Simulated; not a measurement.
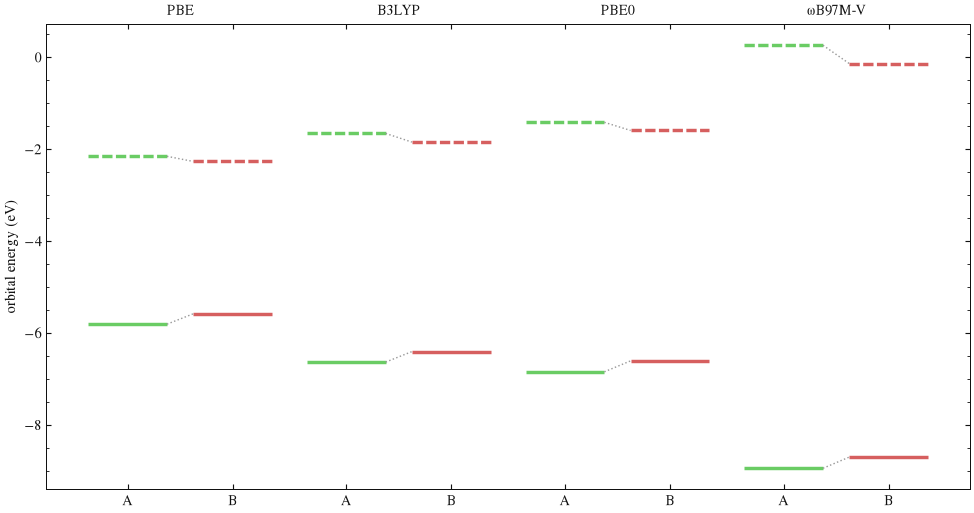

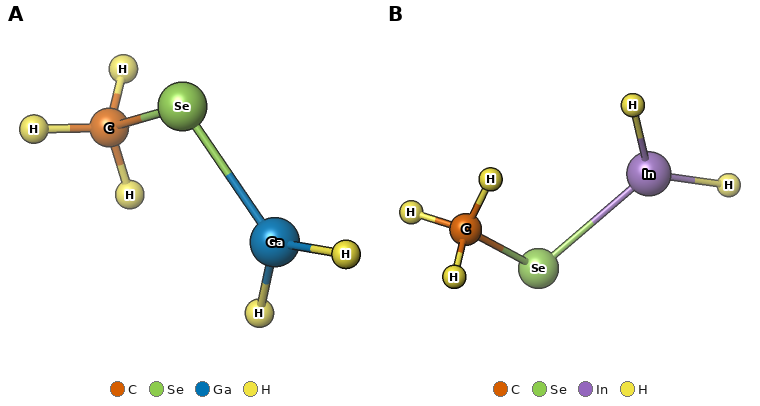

One change: A, CH₅GaSe (SMILES C[Se][GaH2]), becomes B, CH₅InSe (SMILES C[Se][InH2]). GaH₂ on Se is replaced by InH₂. HOMO (solid) and LUMO (dashed) computed in def2-TZVPP at PBE0-D4/def2-TZVP geometries, both minima by their frequencies, gas phase. Empty levels above zero depend strongly on the basis.

What does the change do to HOMO and LUMO?

PBE: the HOMO rises by 0.23 eV, the LUMO falls by 0.11 eV, and the separation goes from 3.65 to 3.31 eV. B3LYP: the HOMO rises by 0.23 eV, the LUMO falls by 0.19 eV, and the separation goes from 4.98 to 4.56 eV. PBE0: the HOMO rises by 0.24 eV, the LUMO falls by 0.18 eV, and the separation goes from 5.43 to 5.01 eV. ωB97M-V: the HOMO rises by 0.24 eV, the LUMO falls by 0.40 eV, and the separation goes from 9.20 to 8.56 eV.

Do the functionals agree on the effect?

They agree on the direction for both levels; the HOMO shift lies between 0.23 and 0.24 eV and the LUMO shift between −0.40 and −0.11 eV, while the separations themselves differ by up to 5.6 eV between functionals.

Caveats: core potentials past krypton; spin-orbit coupling is left out, and with In it can shift these values.
